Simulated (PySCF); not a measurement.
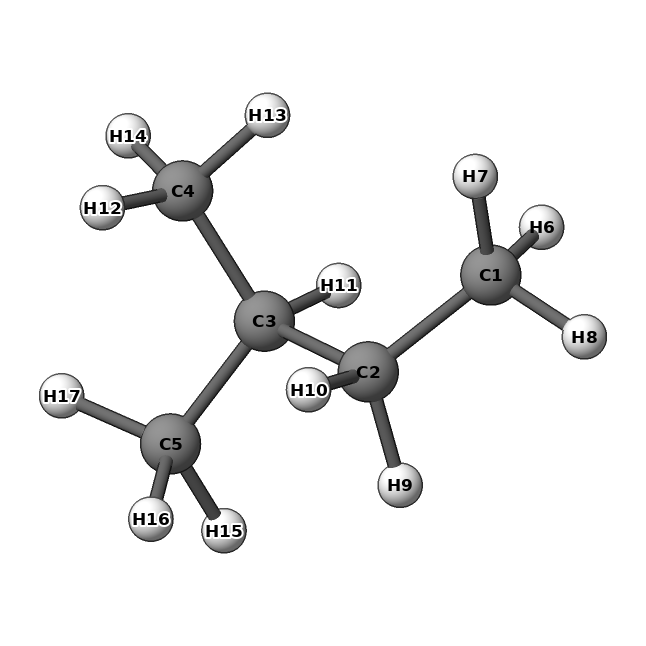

The questions are on isotropic NMR shieldings of the H atoms. Geometry: a distorted geometry made from a computed GFN2-xTB structure, not a minimum. Method: GIAO PBE0/pcSseg-1 NMR shielding, non-relativistic, gas phase (PySCF 2.14.0).

Which H atom is the most shielded (lowest chemical shift)?

H12 (31.41 ppm).

Which H atom is the least shielded (highest chemical shift)?

H17 (27.92 ppm).

How wide is the range of H shifts?

3.49 ppm.

Give the isotropic NMR shieldings of the H atoms atom by atom.

```json
{"atom": "H6", "σ (ppm)": "30.23"}
{"atom": "H7", "σ (ppm)": "29.66"}
{"atom": "H8", "σ (ppm)": "29.88"}
{"atom": "H9", "σ (ppm)": "29.51"}
{"atom": "H10", "σ (ppm)": "30.61"}
{"atom": "H11", "σ (ppm)": "29.90"}
{"atom": "H12", "σ (ppm)": "31.41"}
{"atom": "H13", "σ (ppm)": "29.46"}
{"atom": "H14", "σ (ppm)": "29.23"}
{"atom": "H15", "σ (ppm)": "28.74"}
{"atom": "H16", "σ (ppm)": "28.12"}
{"atom": "H17", "σ (ppm)": "27.92"}
```

The PBE0/pcSseg-1 NMR shielding run behind this (17 atoms in its input) took 16 s (wall time) on one thread (processor not recorded).
